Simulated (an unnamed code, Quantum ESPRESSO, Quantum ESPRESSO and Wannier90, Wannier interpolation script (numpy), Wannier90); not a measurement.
# free-standing square Rh monolayer, spacing 3.069 A: anomalous Hall and Nernst conductivities from Wannier functions

Aim: the intrinsic anomalous Hall and Nernst conductivities of free-standing square Rh monolayer, spacing 3.069 A, and how far they are converged.

Method: PBE, plane waves, spinors with spin–orbit coupling; Wannier interpolation, in Quantum ESPRESSO and Wannier90.

**1. Set-up**

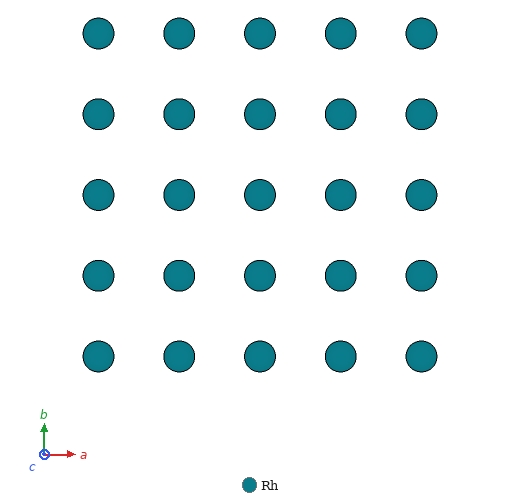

The cell as given, from above (rhodium blue). 4×4×1 cells are drawn. Some periodic images of atoms are drawn too.

The cell holds 1 atom: 1 Rh. Its edges and angles: a = 3.069 Å, b = 3.069 Å, c = 14.000 Å, α = 90.0°, β = 90.0°, γ = 90.0°. model lattice. Vacuum lies along c.

 

**2. Self-consistent run**

Anomalous and spin Hall currents need spin–orbit coupling here, so the states are spinors from the start. The run fixes the density and the energy scale for the windows of the Wannier step. With the coupling on, the direction of the moments lowers the symmetry and decides which components may be finite.

Starting order: parallel moments, majority spin along (0.00, 0.00, 1.00).

scf.in

```
&control
  calculation = 'scf', prefix = 'w', outdir = './tmp', pseudo_dir = './pseudo'
/
&system
  ibrav = 0, nat = 1, ntyp = 1
  ecutwfc = 75
  occupations = 'smearing', smearing = 'fd', degauss = 0.003675
  nbnd = 29
  noncolin = .true., lspinorb = .true.
  starting_magnetization(1) = 0.088, angle1(1) = 0.0000, angle2(1) = 0.0000
/
&electrons
  conv_thr = 1e-09, mixing_beta = 0.4, mixing_mode = 'plain', electron_maxstep = 100
/
CELL_PARAMETERS angstrom
 3.06900000 0.00000000 0.00000000
 0.00000000 3.06900000 0.00000000
 0.00000000 0.00000000 14.00000000
ATOMIC_SPECIES
 Rh 1.0 Rh.upf
ATOMIC_POSITIONS crystal
 Rh 0.00000000 0.00000000 0.50000000
K_POINTS automatic
 7 7 1 0 0 0
```

Run with:

```sh
$ OMP_NUM_THREADS=1 mpirun -n 2 pw.x -nk 2 -in scf.in > scf.out
```

Output:

```text
[excerpt: banner, timings and solver notes left out]
Program PWSCF v.7.5 starts
     bravais-lattice index     =            0
     lattice parameter (alat)  =       5.7996  a.u.
     unit-cell volume          =     889.8533 (a.u.)^3
     number of atoms/cell      =            1
     number of atomic types    =            1
     number of electrons       =        17.00
     number of Kohn-Sham states=           29
     kinetic-energy cutoff     =      75.0000  Ry
     charge density cutoff     =     300.0000  Ry
     scf convergence threshold =      1.0E-09
     mixing beta               =       0.4000
     number of iterations used =            8  plain     mixing
     Exchange-correlation= PBE
                           (   1   4   3   4   0   0   0)
     Noncollinear calculation with spin-orbit
     celldm(1)=   5.799569  celldm(2)=   0.000000  celldm(3)=   0.000000
     celldm(4)=   0.000000  celldm(5)=   0.000000  celldm(6)=   0.000000
     crystal axes: (cart. coord. in units of alat)
               a(1) = (   1.000000   0.000000   0.000000 )
               a(2) = (   0.000000   1.000000   0.000000 )
               a(3) = (   0.000000   0.000000   4.561746 )
     reciprocal axes: (cart. coord. in units 2 pi/alat)
               b(1) = (  1.000000  0.000000  0.000000 )
               b(2) = (  0.000000  1.000000  0.000000 )
               b(3) = (  0.000000  0.000000  0.219214 )
     PseudoPot. # 1 for Rh read from file:
     ./pseudo/Rh.upf
     Pseudo is Norm-conserving + core correction, Zval = 17.0
     Generated using ONCVPSP code by D. R. Hamann
     atomic species   valence    mass     pseudopotential
     Rh               17.00     1.00000     Rh( 1.00)
     16 Sym. Ops., with inversion, found
   Cartesian axes
     site n.     atom                  positions (alat units)
         1        Rh     tau(   1) = (   0.0000000   0.0000000   2.2808732  )
     number of k points=    10  Fermi-Dirac smearing, width (Ry)=  0.0037
                       cart. coord. in units 2pi/alat
        k(    1) = (   0.0000000   0.0000000   0.0000000), wk =   0.0204082
        k(    2) = (   0.0000000   0.1428571   0.0000000), wk =   0.0816327
        k(    3) = (   0.0000000   0.2857143   0.0000000), wk =   0.0816327
        k(    4) = (   0.0000000   0.4285714   0.0000000), wk =   0.0816327
        k(    5) = (   0.1428571   0.1428571   0.0000000), wk =   0.0816327
        k(    6) = (   0.1428571   0.2857143   0.0000000), wk =   0.1632653
        k(    7) = (   0.1428571   0.4285714   0.0000000), wk =   0.1632653
        k(    8) = (   0.2857143   0.2857143   0.0000000), wk =   0.0816327
[... cut ...]
          k = 0.1429 0.4286 0.0000 (  9763 PWs)   bands (ev):
   -80.3238 -79.1802 -50.6118 -50.2544 -47.0280 -46.6096 -46.1158 -45.8747
    -4.2986  -4.2851  -3.8525  -3.5798  -3.4449  -3.2611  -3.1321  -2.6902
    -2.1287  -2.1011  -0.4865  -0.0784   2.4144   2.8872   3.4749   3.9219
     5.7173   5.7615   6.3449   6.5413   7.2974
          k = 0.2857 0.2857 0.0000 (  9767 PWs)   bands (ev):
   -80.3233 -79.1796 -50.6136 -50.2554 -47.0314 -46.6098 -46.1165 -45.8797
    -4.2254  -3.9668  -3.7419  -3.7087  -3.4239  -3.1908  -2.8127  -2.6957
    -2.5519  -2.3188  -1.5237  -0.9956   3.0873   3.4967   5.0732   5.1200
     6.1788   6.4079   6.5340   6.5738   6.6793
          k = 0.2857 0.4286 0.0000 (  9784 PWs)   bands (ev):
   -80.3213 -79.1776 -50.6221 -50.2601 -47.0464 -46.6158 -46.1177 -45.8953
    -4.4806  -4.1793  -3.7613  -3.6294  -3.3952  -3.1077  -2.8982  -2.5614
    -2.4353  -1.9871   0.4630   0.8948   3.2851   3.6942   4.6191   5.0727
     6.6768   6.7212   7.2656   7.5002   8.2415
          k = 0.4286 0.4286 0.0000 (  9794 PWs)   bands (ev):
   -80.3192 -79.1754 -50.6303 -50.2648 -47.0612 -46.6211 -46.1189 -45.9112
    -4.8434  -4.1440  -4.0151  -3.7681  -3.4772  -2.9521  -2.8762  -2.1753
    -2.0117  -1.3764   2.0090   2.3744   3.8101   4.1024   6.1628   6.2807
     6.6751   6.9204   8.1392   8.2110   8.2689
     the Fermi energy is    -2.2422 ev
!    total energy              =    -234.32091645 Ry
     estimated scf accuracy    <          3.8E-10 Ry
     smearing contrib. (-TS)   =      -0.00211453 Ry
     internal energy E=F+TS    =    -234.31880192 Ry
     The total energy is F=E-TS. E is the sum of the following terms:
     one-electron contribution =    -476.77838089 Ry
     hartree contribution      =     236.32951783 Ry
     xc contribution           =     -37.56125424 Ry
     ewald contribution        =      43.69131538 Ry
     total magnetization       =    -0.00     0.00     1.69 Bohr mag/cell
     absolute magnetization    =     1.71 Bohr mag/cell
     convergence has been achieved in  14 iterations
     XML data file, charge density, pseudopotentials, collected wavefunctions
     Called by init_run:
     Called by electrons:
     Called by c_bands:
     Called by *egterg:
     Called by h_psi:
                                        0.00s GPU  (     332 calls)
     General routines
     Parallel routines
=------------------------------------------------------------------------------=
   JOB DONE.
=------------------------------------------------------------------------------=
=------------------------------------------------------------------------------=
   JOB DONE.
=------------------------------------------------------------------------------=
```

Wall time 77 s (2 MPI ranks of Intel Xeon at 2.70GHz, shared host); 2.5 min of CPU time.

Numbers from this step:

```yaml
fermi_energy: -2.242 eV
magnetization: 0, 0, 1.69 μB
absolute_magnetization: 1.71 μB
```

Spin moment in the sphere by atom:

| atom | x (μB) | y (μB) | z (μB) | size |
| --- | --- | --- | --- | --- |
| Rh1 | 0.00 | 0.00 | 1.58 | 1.58 |

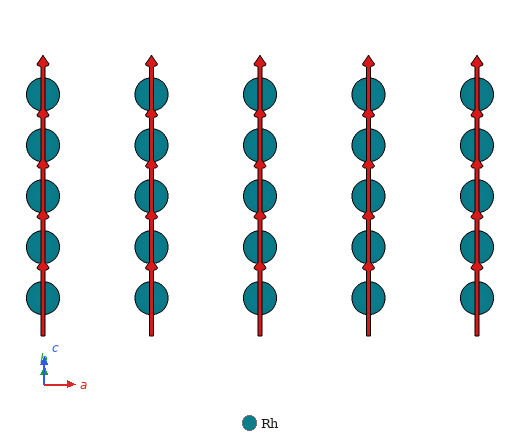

Spin moment in the sphere as arrows, the longest 1.58 μB. 4×4×1 cells are drawn. Some periodic images of atoms are drawn too.

The run ends ferromagnetic, in the typed pattern.

**3. States along a path**

A path that lies mostly off the mesh serves as the test of the interpolation.

bands.in

```
&control
  calculation = 'bands', prefix = 'w', outdir = './tmp', pseudo_dir = './pseudo', verbosity = 'low'
/
&system
  ibrav = 0, nat = 1, ntyp = 1
  ecutwfc = 75
  occupations = 'smearing', smearing = 'fd', degauss = 0.003675
  nbnd = 29
  noncolin = .true., lspinorb = .true.
  starting_magnetization(1) = 0.088, angle1(1) = 0.0000, angle2(1) = 0.0000
/
&electrons
  conv_thr = 1e-09, mixing_beta = 0.4, mixing_mode = 'plain', electron_maxstep = 100, diago_full_acc = .true.
/
CELL_PARAMETERS angstrom
 3.06900000 0.00000000 0.00000000
 0.00000000 3.06900000 0.00000000
 0.00000000 0.00000000 14.00000000
ATOMIC_SPECIES
 Rh 1.0 Rh.upf
ATOMIC_POSITIONS crystal
 Rh 0.00000000 0.00000000 0.50000000
K_POINTS crystal_b
4
 0.00000000 0.00000000 0.00000000 10
 0.00000000 0.50000000 0.00000000 10
 0.50000000 0.50000000 0.00000000 10
 0.00000000 0.00000000 0.00000000 10
```

Run with:

```sh
$ OMP_NUM_THREADS=1 mpirun -n 2 pw.x -nk 2 -in bands.in > bands.out
```

Output:

```text
[excerpt: banner, timings and solver notes left out]
[banner, memory and clock lines left out]
     bravais-lattice index     =            0
     lattice parameter (alat)  =       5.7996  a.u.
     unit-cell volume          =     889.8533 (a.u.)^3
     number of atoms/cell      =            1
     number of atomic types    =            1
     number of electrons       =        17.00
     number of Kohn-Sham states=           29
     kinetic-energy cutoff     =      75.0000  Ry
     charge density cutoff     =     300.0000  Ry
     Exchange-correlation= PBE
[...]
-2.5433  -2.1005  -1.9174  -1.5019   0.0188   0.3566   2.6047   2.6571
     3.7826   3.8441   4.2724   4.3799   7.3357
          k = 0.0000 0.0000 0.0000 (  9697 PWs)   bands (ev):
   -80.3301 -79.1868 -50.5825 -50.2379 -46.9758 -46.5883 -46.1115 -45.8210
    -5.3004  -4.8780  -4.8283  -4.1537  -3.7706  -3.3169  -3.0953  -2.8159
    -2.5629  -2.0496  -1.8692  -1.4586  -0.1092   0.2111   2.5273   2.5800
     3.6959   3.7554   4.1976   4.3062   7.2484
     XML data file, pseudopotentials, collected wavefunctions
                                        0.00s GPU  (    1081 calls)
                                        0.00s GPU  (    1081 calls)
```

Wall time 1.9 min (2 MPI ranks); 3.8 min of CPU time.

**4. States on the Wannier mesh**

This interface needs every point of a uniform mesh, without symmetry, and many empty states for the outer window.

nscf.in

```
&control
  calculation = 'nscf', prefix = 'w', outdir = './tmp', pseudo_dir = './pseudo', verbosity = 'low'
/
&system
  ibrav = 0, nat = 1, ntyp = 1
  ecutwfc = 75
  occupations = 'smearing', smearing = 'fd', degauss = 0.003675
  nbnd = 89
  noncolin = .true., lspinorb = .true.
  starting_magnetization(1) = 0.088, angle1(1) = 0.0000, angle2(1) = 0.0000
  nosym = .true., noinv = .true.
/
&electrons
  conv_thr = 1e-09, mixing_beta = 0.4, mixing_mode = 'plain', electron_maxstep = 100, diago_full_acc = .true.
/
CELL_PARAMETERS angstrom
 3.06900000 0.00000000 0.00000000
 0.00000000 3.06900000 0.00000000
 0.00000000 0.00000000 14.00000000
ATOMIC_SPECIES
 Rh 1.0 Rh.upf
ATOMIC_POSITIONS crystal
 Rh 0.00000000 0.00000000 0.50000000
K_POINTS crystal
25
 0.0000000000 0.0000000000 0.0000000000 0.04000000
 0.0000000000 0.2000000000 0.0000000000 0.04000000
 0.0000000000 0.4000000000 0.0000000000 0.04000000
 ... (the rest of the uniform mesh)
```

Run with:

```sh
$ OMP_NUM_THREADS=1 mpirun -n 2 pw.x -nk 2 -in nscf.in > nscf.out
```

Output:

```text
[excerpt: banner, timings and solver notes left out]
[banner, memory and clock lines left out]
     bravais-lattice index     =            0
     lattice parameter (alat)  =       5.7996  a.u.
     unit-cell volume          =     889.8533 (a.u.)^3
     number of atoms/cell      =            1
     number of atomic types    =            1
     number of electrons       =        17.00
     number of Kohn-Sham states=           89
     kinetic-energy cutoff     =      75.0000  Ry
     charge density cutoff     =     300.0000  Ry
[...]
17.4252  17.7627  18.1451  18.2423  18.2790  18.3421  18.3676  18.4361
    18.8277  19.0029  19.8818  20.1861  20.2039  20.4431  20.6891  20.8707
    21.0915  21.2365  22.3713  22.4005  22.5868  22.5963  22.8820  23.0498
    23.0505  23.1729  23.6003  23.7056  23.7841  23.9467  24.0187  24.0388
    24.3722
     the Fermi energy is    -2.2388 ev
     (compare with:    -2.2422 eV, computed in scf)
     XML data file, pseudopotentials, collected wavefunctions
                                        0.00s GPU  (     861 calls)
                                        0.00s GPU  (     861 calls)
```

Wall time 6.1 min (2 MPI ranks); 12 min of CPU time.

**5. The interface to Wannier90**

Overlaps between neighbouring points give spreads and the position operator; the spin matrices serve the spin current.

pw2wan.in

```
&inputpp
  outdir = './tmp', prefix = 'w', seedname = 'w'
  write_mmn = .true., write_amn = .true., write_spn = .true., spn_formatted = .true.
/
```

Run with:

```sh
$ OMP_NUM_THREADS=1 mpirun -n 2 pw2wannier90.x -in pw2wan.in > pw2wannier90.out
```

Output:

```text
[excerpt: banner, timings and solver notes left out]
[banner, memory and clock lines left out]
     Reading nscf_save data
     ./tmp/w.save/
     IMPORTANT: XC functional enforced from input :
     Exchange-correlation= PBE
                           (   1   4   3   4   0   0   0)
     Any further DFT definition will be discarded
     Please, verify this is what you really want
     Reading collected, re-writing distributed wavefunctions
      Spin CASE ( non-collinear )
  Wannier mode is: standalone
  -----------------
  *** Reading nnkp
  -----------------
[...]
0.000000    0.000000    2.280873  1  1  1    1.000000
[... cut ...]
  *** Compute  A projections
  Number of local k points =       25
  AMN calculated
  ---------------
  *** Compute  M
  ---------------
  Number of local k points =       25
  MMN calculated
  ------------------
  *** Compute  Spin
  ------------------
  Number of local k points =       25
  SPIN calculated
  *** Orbital terms are not computed
  *** SHC terms are not computed
  ----------------
  *** Write bands
  ----------------
  *** Plot info is not printed
  *** Parity info is not printed
  ------------
  *** Stop pp
  ------------
     Internal routines:
     Internal routines:
```

Run time: 39 s. Hardware: 2 MPI ranks.

**6. Wannier90**

Wannier90 first disentangles the subspace, then fixes the gauge.

w.win

```
num_wann = 18
num_bands = 81
exclude_bands = 1-8
dis_win_max = 23.78
dis_froz_max = 0.76
dis_num_iter = 200
dis_conv_tol = 1e-7
dis_mix_ratio = 0.8
num_iter = 200
conv_tol = 1e-6
conv_window = 4
num_print_cycles = 50
guiding_centres = true
spinors = true
spn_formatted = true
write_u_matrices = true
begin projections
f=0.000000,0.000000,0.500000:s;p;d
end projections
begin unit_cell_cart
ang
 3.06900000 0.00000000 0.00000000
 0.00000000 3.06900000 0.00000000
 0.00000000 0.00000000 14.00000000
end unit_cell_cart
begin atoms_frac
Rh 0.00000000 0.00000000 0.50000000
end atoms_frac
mp_grid = 5 5 1
begin kpoints
 0.0000000000 0.0000000000 0.0000000000
 0.0000000000 0.2000000000 0.0000000000
 0.0000000000 0.4000000000 0.0000000000
 ... (the rest of the uniform mesh)
end kpoints
```

Run with:

```sh
$ OMP_NUM_THREADS=1 mpirun -n 2 wannier90.x w > wannier90.out
```

Output:

```text
[excerpt: banners, tables of k-points and intermediate centres left out]
                                    SYSTEM
                                    ------
                              Lattice Vectors (Ang)
                    a_1     3.069000   0.000000   0.000000
                    a_2     0.000000   3.069000   0.000000
                    a_3     0.000000   0.000000  14.000000
                   Unit Cell Volume:     131.86265  (Ang^3)
                        Reciprocal-Space Vectors (Ang^-1)
                    b_1     2.047307   0.000000   0.000000
                    b_2     0.000000   2.047307   0.000000
                    b_3     0.000000   0.000000   0.448799
 *----------------------------------------------------------------------------*
 |   Site       Fractional Coordinate          Cartesian Coordinate (Ang)     |
 +----------------------------------------------------------------------------+
 | rh   1   0.00000   0.00000   0.50000   |    0.00000   0.00000   7.00000    |
 *----------------------------------------------------------------------------*
                                ------------
                                K-POINT GRID
                                ------------
             Grid size =  5 x  5 x  1      Total points =   25
 *---------------------------------- MAIN ------------------------------------*
 |  Number of Wannier Functions               :                18             |
 |  Number of Objective Wannier Functions     :                18             |
 |  Number of input Bloch states              :                81             |
 |  Output verbosity (1=low, 5=high)          :                 1             |
[... cut ...]
 +---------------------------------------------------------------------+<-- DIS
[... further iterations ...]
             <<<      Delta < 1.000E-07  over  3 iterations     >>>
             <<< Disentanglement convergence criteria satisfied >>>
        Final Omega_I    17.95505215 (Ang^2)
 +----------------------------------------------------------------------------+
 Writing checkpoint file w.chk... done
 *------------------------------- WANNIERISE ---------------------------------*
[... further iterations ...]
 Initial State
[... further iterations ...]
    100    -0.258E-01     0.2150748466       23.2837958920       2.75  <-- CONV
    150    -0.738E-03     0.0544024914       22.7738787329       3.21  <-- CONV
    200    -0.578E-05     0.0032981216       22.7675688314       3.67  <-- CONV
 Final State
  WF centre and spread    1  (  0.007326, -0.002368, -6.057259 )     1.41262661
  WF centre and spread    2  (  0.000674, -0.001725, -6.036234 )     1.47090319
  WF centre and spread    3  ( -0.003184, -0.000184,  6.054588 )     1.41399742
  WF centre and spread    4  ( -0.001698,  0.002739,  6.038861 )     1.46942192
  WF centre and spread    5  ( -0.485529, -0.479044, -6.993744 )     1.49529733
  WF centre and spread    6  (  0.498008,  0.497631,  6.998072 )     1.52016549
  WF centre and spread    7  (  0.483566,  0.480666,  6.999313 )     1.49504520
  WF centre and spread    8  ( -0.497728, -0.497902,  6.996378 )     1.52016680
  WF centre and spread    9  (  0.478365, -0.484594,  6.997555 )     1.49402752
  WF centre and spread   10  ( -0.497518,  0.497629,  7.000003 )     1.51977131
  WF centre and spread   11  ( -0.001626, -0.000012,  6.995707 )     0.83900228
  WF centre and spread   12  (  0.000445, -0.000011, -6.995767 )     0.88213778
  WF centre and spread   13  ( -0.000036,  0.001044,  6.995905 )     0.83900773
  WF centre and spread   14  (  0.000006, -0.000443, -6.995763 )     0.88212611
  WF centre and spread   15  (  0.001573, -0.000516, -6.999993 )     0.74067988
  WF centre and spread   16  ( -0.000157,  0.000150,  7.000000 )     0.75634901
  WF centre and spread   17  ( -0.480681,  0.485114, -6.992050 )     1.49630009
  WF centre and spread   18  (  0.498006, -0.498105,  6.994449 )     1.52054316
  Sum of centres and spreads ( -0.000188,  0.000067, 28.000021 )    22.76756883
         Spreads (Ang^2)       Omega I      =    17.955052149
        ================       Omega D      =     0.003272031
                               Omega OD     =     4.809244651
    Final Spread (Ang^2)       Omega Total  =    22.767568831
 Writing checkpoint file w.chk... done
 *---------------------------------------------------------------------------*
 |                               PLOTTING                                    |
 *---------------------------------------------------------------------------*
 *===========================================================================*
 *===========================================================================*
 All done: wannier90 exiting
```

Read from the output:

| Item | Value |
| --- | --- |
| gauge-invariant spread | 17.96 Å² |
| diagonal spread | 0.003272 Å² |
| off-diagonal spread | 4.809 Å² |
| total spread | 22.77 Å² |

[end of part 1 of 3]

[Logs and program files are shortened in this print: banners, set-up blocks, solver, clock and traceback lines can be left out without a mark of their own.]

[Logs are printed without paths, hosts, clocks, repeated set-up lines and the standing remarks that a program may print on its own settings, such as how far it seeks lower states.]

[Hosts, paths, dates, database ids (printed as entryN), source tags and the programs' standing remarks are cut or masked in the printed files.]

[Where a cell is said to come from a database of computed structures, the database is the Materials Project.]

[Lattice constants of own cells that a recipe calls measured were typed without a cited source.]
